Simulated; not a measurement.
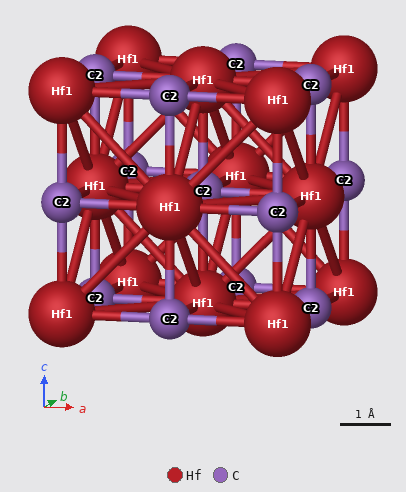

**Figure 1.** The structure as given in the input (ball-and-stick view of the cell 4 times as large as that of the calculation, set on its symmetry axes, seen slightly off an axis; atoms are numbered from 1 in the order of the input). Near neighbours in the crystal (not all of them lie inside the picture): Hf has 6 C at 2.27 Å and 12 Hf at 3.21 Å; C has 6 Hf at 2.27 Å.

# Single-point calculation of HfC

- system: HfC (Fm-3m, 2 atoms in the cell)
- method: DFT, PBE, PAW with the program's default frozen-core files, scalar-relativistic, no spin polarisation

Its volume is 0.93 times that of the source entry. It belongs to a series of runs on one base structure; here: volume scaled by 0.93, to set the pressure. Figures and captions count atoms from 1; the log counts them from 0 in places.

**Input**
```yaml
crystal:
  lattice:
    - [0.0, 2.2700359078, 2.2700359078]
    - [2.2700359078, 0.0, 2.2700359078]
    - [2.2700359078, 2.2700359078, 0.0]
  atoms:
    - { symbol: Hf, position: [0.0, 0.0, 0.0] }
    - { symbol: C, position: [0.5, 0.5, 0.5] }
kpoints:
  mp_grid: { grid: [16, 16, 16] }
scf:
  occupations: { method: fermi_dirac, width: 0.05 }
hamiltonian:
  xc: pbe
  pseudopotentials: { kind: paw }
output:
  forces: true
  stress: true
  eigenvalues: true
  write_density: true
  write_potential: true
  elf: true
  volumetric_format: npy
```

Run as:
```bash
dft run input.yaml --threads 1 --pin off --max-ram 3584MiB --backend cpu --events-out ev --progress --plain --runs-dir out
```

**Output**
```
Engine: dft, x86_64-unknown-linux-gnu
Pseudopotentials: kind: paw
Pseudopotential: Hf, paw, valence charge 26, recommended cutoff 420 eV (normal), Hf.paw
Pseudopotential: C, paw, valence charge 4, recommended cutoff 420 eV (normal), C.paw
Functional definition: PBE
  parameter kappa = 0.804
  parameter beta = 0.06672455060314922
  exchange = pbe_x(kappa = kappa, mu = beta*pi^2/3)
  correlation = pbe_c(beta = beta)
Crystal: 2 atoms, lattice volume = 23.395 Å³
Basis set: ecut = 420 eV, 459 PW (Γ), exchange–correlation on 48×48×48 points (8 copies of the dense FFT grid, shifted against one another)
Bands: 19, of which v1, the nominal top of the filled ones, is band 15 counted from 1 (14 counted from 0)
Symmetry: 48 space group operations
Space group: Fm-3m (ITA 225), of the structure as read, at distance tolerance 2.9e-5 Å
k-points: 145 of 4096
Non-local potential: Hf, projectors of the file, l = 0: 3, l = 1: 2, l = 2: 2, l = 3: 3
Non-local potential: C, projectors of the file, l = 0: 2, l = 1: 2, l = 2: 1
PAW form: soft (Blöchl's): semilocal exchange-correlation on the pseudo side does not see the compensation charge
PAW one-centre angular grid: Hf, 590 points (default); XC on 64 Gauss nodes
PAW one-centre angular grid: C, 110 points (default); XC on 64 Gauss nodes
Initial density: superposition of atomic densities (neutral atoms: chi_scale 0, normalization atom), corrected by the library's trained network
Initial wavefunctions: pseudopotential atomic-orbital guess
Functional: x = pbe(κ = 0.804, μ = 0.2195149727645171), c = pbe(β = 0.06672455060314922)
SCF iter   1: F=—  HF=-15974.041006 eV  |F-HF|=—  |Δ(HF+E_count)|=         —  Δρ=1.16e-3  dr2=2.69e-4  ethr=1.77e-3  ⟨swp⟩=5.1  Hψ=11474  notcnv=0
preconditioner: auto → Kerker (q_TF=auto, 2.844 Å⁻¹)  [metal: Δε(μ)=0.008 eV  Ē_g=18.367 eV  σ=0.050 eV  W_gap=0.04  n_scr=14 (ndim 8)  ℏωp=40.6 eV  f_vac=0.000  D(μ)=0.41/eV (n_scr^D=0)]
SCF iter   2: F=—  HF=-15974.040788 eV  |F-HF|=—  |Δ(HF+E_count)|=   2.18e-4  Δρ=5.52e-4  dr2=3.69e-5  ethr=8.98e-7  ⟨swp⟩=2.2  Hψ=6040  notcnv=0
SCF iter   3: F=—  HF=-15974.040793 eV  |F-HF|=—  |Δ(HF+E_count)|=   5.21e-6  Δρ=2.16e-4  dr2=4.48e-6  ethr=1.23e-7  ⟨swp⟩=2.0  Hψ=4474  notcnv=0
SCF iter   4: F=—  HF=-15974.040792 eV  |F-HF|=—  |Δ(HF+E_count)|=   1.11e-6  Δρ=1.17e-4  dr2=1.45e-6  ethr=1.49e-8  ⟨swp⟩=2.0  Hψ=4715  notcnv=0
SCF iter   5: F=—  HF=-15974.040792 eV  |F-HF|=—  |Δ(HF+E_count)|=   4.98e-7  Δρ=3.31e-5  dr2=1.72e-7  ethr=4.84e-9  ⟨swp⟩=2.0  Hψ=4771  notcnv=0
SCF iter   6: F=-15974.040792 eV  HF=-15974.040792 eV  |F-HF|=5.09e-11  |Δ(HF+E_count)|=  8.39e-10  Δρ=5.95e-6  dr2=7.21e-9  ethr=3.33e-10  ⟨swp⟩=8.7  Hψ=18673  notcnv=0
SCF 1 converged in 6 iterations: F = -15974.040792 eV  dr2 = 7.21e-9
  greatest PAW one-centre occupation: 0.998 electrons in one spin orbital (limit 2), on the Hf atom at site 0 (counted from 0), in its partial waves of l = 0
```

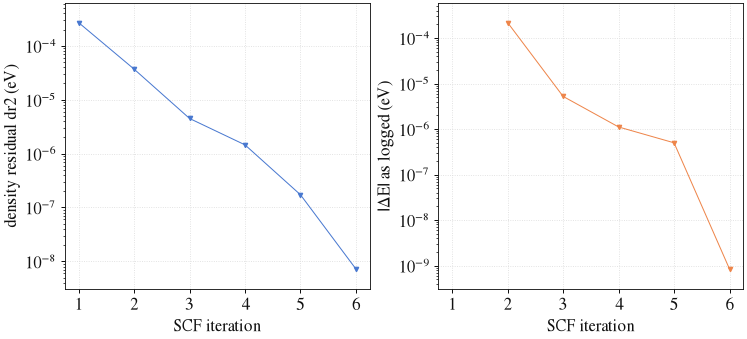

**Figure 2.** Convergence of the self-consistent field: density residual dr2 and size of the energy change against the SCF iteration. The residual falls at every step.

```
SCF converged after 6 iterations
Free energy (F): -15974.040792 eV
Harris-Foulkes:  -15974.040792 eV  (|F-HF|=5.09e-11)
Internal energy: -15974.037756 eV  (E = F + TS)
E sigma→0 (E₀):  -15974.039274 eV
Entropy (-TS):   -0.003037 eV (-1.518 meV/atom)
Fermi energy:    21.739618 eV
--- Per-component energies (eV) ---
  E_band       = 165.316758
  E_kinetic    = 517.284271
  E_local      = -4791.176876  (includes V_loc(G=0)·N_el)
  E_nonlocal   = -1216.021190
  E_hartree    = 2285.723167
  E_xc         = -350.867480
  E_vxc        = -329.522102  (∫ρ·V_xc dr)
  E_paw        = -7028.096165  (= ΣΔE_a)
  E_vpaw       = 1413.309304  (= ΣTr[D̂ρ^β])
  E_aug_tail   = 0.000005  (compensation charges beyond the density's cutoff)
  E_ewald      = -5390.883489
  E_smearing   = -0.003037  (= −TS)
  E_closure    = 0.000000  (closes the sum)
  Σ components = -15974.040792   (vs F -15974.040792, Δ=0.00e0)
--- Forces (eV/Å), atoms counted from 1 ---
  atom   1  Hf     0.00000000     0.00000000     0.00000000
  atom   2  C      0.00000000    -0.00000000     0.00000000
  max |Σ_I F_I| component: 1.11e-29 eV/Å
--- Stress (GPa, compression-positive) ---
       19.597343       0.000000       0.000000
        0.000000      19.597343      -0.000000
        0.000000      -0.000000      19.597343
  P = ⅓ Tr σ = 19.5973 GPa (195.973 kbar)
--- Band table (eV; the first three rows and the last of 145) ---
  k-point 0: bands = ["-39.0980", "-7.5327", "-7.5327", "-7.5327", "9.0496", "10.9560", "10.9560", "10.9560", "10.9569", "11.0659", "11.0659", "11.0659", "22.8442", "22.8442", "22.8442", "23.1112", "23.1112", "23.1112", "25.3159"]
  k-point 1: bands = ["-39.0959", "-7.5692", "-7.5360", "-7.5360", "9.1577", "10.9569", "10.9589", "10.9589", "10.9590", "11.0631", "11.0631", "11.0660", "22.0129", "22.2649", "22.2649", "23.3648", "23.3648", "23.6992", "25.8612"]
  k-point 2: bands = ["-39.0897", "-7.6718", "-7.5454", "-7.5454", "9.4698", "10.9610", "10.9665", "10.9675", "10.9675", "11.0554", "11.0554", "11.0663", "20.9120", "21.3939", "21.3939", "23.7279", "23.7279", "24.1711", "27.0173"]
  k-point 144: bands = ["-39.0214", "-8.0718", "-8.0718", "-7.8511", "10.8833", "10.9901", "11.0000", "11.0000", "11.0306", "11.0306", "11.0319", "11.9892", "18.5800", "18.9557", "18.9557", "25.6138", "25.6138", "29.0401", "29.4799"]
```

**File rho_z.tsv**
```
# z_ang	rho[e/angstrom^3]
# format = dft-planar-average/11
# lattice	0.000000000	2.270035908	2.270035908
# lattice	2.270035908	0.000000000	2.270035908
# lattice	2.270035908	2.270035908	0.000000000
# sites	2
# site	72	0.000000000	0.000000000	0.000000000
# site	6	2.270035908	2.270035908	2.270035908
0.000000	3.065257e0
0.133763	2.925263e0
0.267526	2.546830e0
0.401289	2.035626e0
0.535053	1.515875e0
0.668816	1.084063e0
0.802579	7.844999e-1
0.936342	6.126867e-1
1.070105	5.357235e-1
1.203868	5.141102e-1
1.337631	5.159237e-1
1.471395	5.221125e-1
1.605158	5.247608e-1
1.738921	5.221125e-1
1.872684	5.159237e-1
2.006447	5.141102e-1
2.140210	5.357235e-1
2.273974	6.126867e-1
2.407737	7.844999e-1
2.541500	1.084063e0
2.675263	1.515875e0
2.809026	2.035626e0
2.942789	2.546830e0
3.076552	2.925263e0
```

**File v_z.tsv**
```
# z_ang	v_es[eV]	v_tot[eV]
# format = dft-planar-average/11
# xc	pbe
# density_cutoff_ev	1680
# datasets	Hf=:simpson_from_first_knot:soft	C=:simpson_from_first_knot:soft
# lattice	0.000000000	2.270035908	2.270035908
# lattice	2.270035908	0.000000000	2.270035908
# lattice	2.270035908	2.270035908	0.000000000
# sites	2
# site	72	0.000000000	0.000000000	0.000000000
# site	6	2.270035908	2.270035908	2.270035908
0.000000	8.904322e0	-5.672250e0
0.133763	9.041063e0	-5.426802e0
0.267526	9.462438e0	-4.704354e0
0.401289	1.019353e1	-3.543305e0
0.535053	1.124092e1	-2.034013e0
0.668816	1.253711e1	-3.411472e-1
0.802579	1.382944e1	1.256765e0
0.936342	1.469744e1	2.362569e0
1.070105	1.494438e1	2.777603e0
1.203868	1.465353e1	2.568421e0
1.337631	1.407237e1	1.981788e0
1.471395	1.353282e1	1.381291e0
1.605158	1.331236e1	1.123524e0
1.738921	1.353282e1	1.381291e0
1.872684	1.407237e1	1.981788e0
2.006447	1.465353e1	2.568421e0
2.140210	1.494438e1	2.777603e0
2.273974	1.469744e1	2.362569e0
2.407737	1.382944e1	1.256765e0
2.541500	1.253711e1	-3.411472e-1
2.675263	1.124092e1	-2.034013e0
2.809026	1.019353e1	-3.543305e0
2.942789	9.462438e0	-4.704354e0
3.076552	9.041063e0	-5.426802e0
```

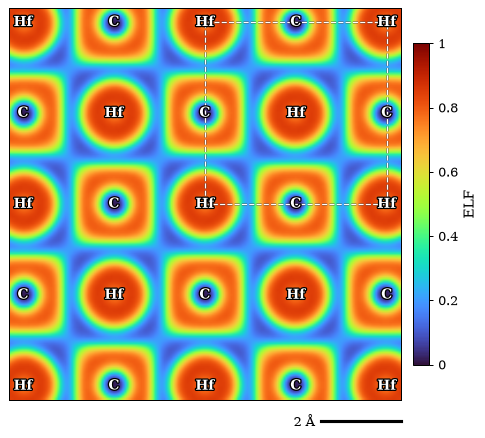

**Figure 3.** ELF on the (100) plane of the conventional cell. Atoms in the plane: Hf and C. Hf–C (2.27 Å): the ELF is about 0.25 at the midpoint; a polar contact without a shared pair, in a metal. Hf–Hf (3.21 Å): the ELF is about 0.20 at the midpoint (no shared electron pair). The strong features right at Hf lie inside the PAW spheres (semicore, d or f shells) and say nothing about bonding. The fields are those of the smooth PAW valence density.

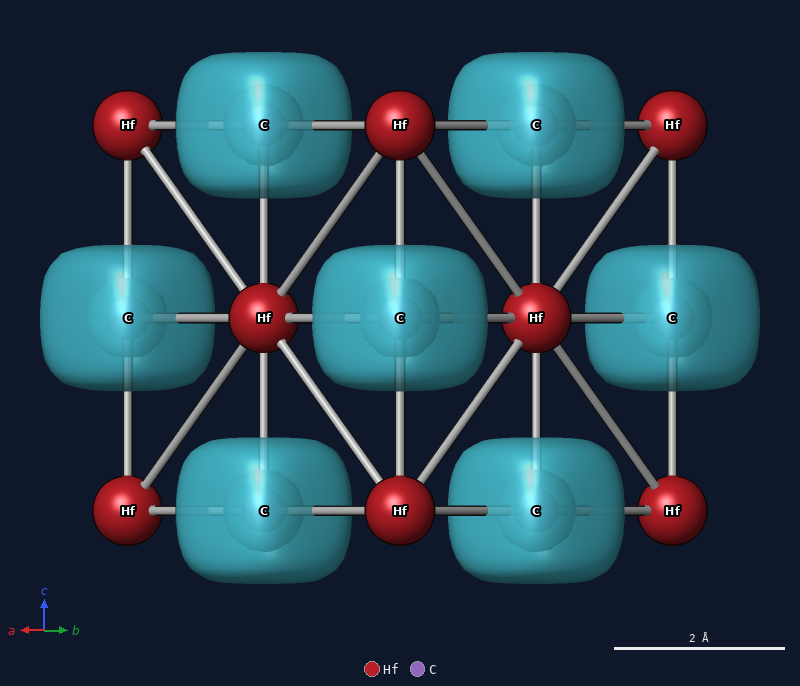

**Figure 4.** Isosurface of the ELF at 0.65 (cyan), seen along [110]. Only the valence region is drawn (cores and ρ < 0.01 e/Å³ removed). Sticks mark near contacts. The outline is the cell set on symmetry axes. Along the contacts the grid gives the following. Hf–C (2.27 Å): the ELF is about 0.25 at the midpoint; a polar contact without a shared pair, in a metal. Hf–Hf (3.21 Å): the ELF is about 0.20 at the midpoint (no localised pair between them).

**Key numbers**

```json
{"quantity": "outcome", "value": "converged"}
{"quantity": "space group (tolerance 0.01 Å)", "value": "Fm-3m (225)"}
{"quantity": "electrons treated", "value": "30"}
{"quantity": "free energy", "value": "−15974.0408 eV"}
{"quantity": "Fermi energy", "value": "21.740 eV"}
{"quantity": "pressure", "value": "19.60 GPa"}
{"quantity": "largest force (length of the vector)", "value": "under 0.001 eV/Å"}
{"quantity": "hardware", "value": "1 thread of Intel Xeon (Sapphire Rapids), 64 GiB of memory available, shared host"}
{"quantity": "wall time", "value": "3.6 s"}
{"quantity": "peak memory", "value": "0.41 GiB"}
```

**Notes**

Spin–orbit coupling is left out, which matters for Hf. The cell is under a pressure of 19.6 GPa at this level, so it is not at its equilibrium volume.
